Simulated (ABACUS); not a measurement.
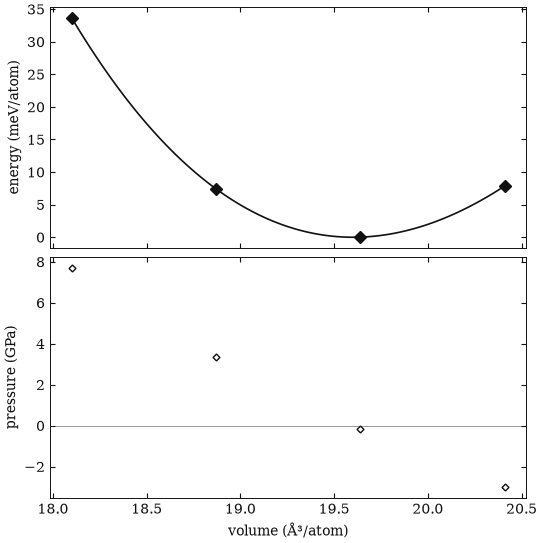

Computed with ABACUS 3.10.1: DFT in plane waves or numerical atomic orbitals with pseudopotentials, spinors without magnetism; energies at scaled volumes of the given cell, shape and fractions fixed, counted from the fit's minimum, third-order Birch-Murnaghan fit. Level: PBE, spin-orbit coupling, no spin polarisation.

- k mesh: 3×3×3
- occupations: Fermi–Dirac
- smearing width: 0.05 eV
- potentials: PseudoDojo NC FR 0.4 PBE standard
- wave cutoff: 1361 eV
- density cutoff: 5442 eV
- program settings: basis DZP

Cell as given: a = 5.699 Å, b = 6.149 Å, c = 7.308 Å, α = 98.49°, β = 111.85°, γ = 96.55°; 12 atoms.

Caption: Energy and pressure against volume for HfIn₄SiO₆, space group P1 (No. 1) (cell built by us, not taken from a database).

A third-order Birch–Murnaghan fit gives V0 = 19.60 Å³/atom, B0 = 81.3 GPa and B′ = 4.3. The energy is 33.67 meV/atom at volume 18.10 Å³/atom and 7.87 meV/atom at 20.41 Å³/atom; the lowest computed point is at volume 19.64 Å³/atom (0.02 meV/atom). The pressure falls from 7.71 GPa at volume 18.10 Å³/atom to −3.01 GPa at 20.41 Å³/atom, and changes sign near 19.60 Å³/atom.

Caveats: home made orbitals; shape and atomic fractions are frozen while scaling, which makes layered, chain and framework solids too stiff.

Timing: 4 of the runs behind this (PBE equation of state with spin-orbit coupling; inputs of 12 atoms) took 77 to 83 s of wall time each, on 4 MPI ranks of Intel Xeon 6975P-C (Granite Rapids). The hosts were shared with other jobs, which can slow a run.
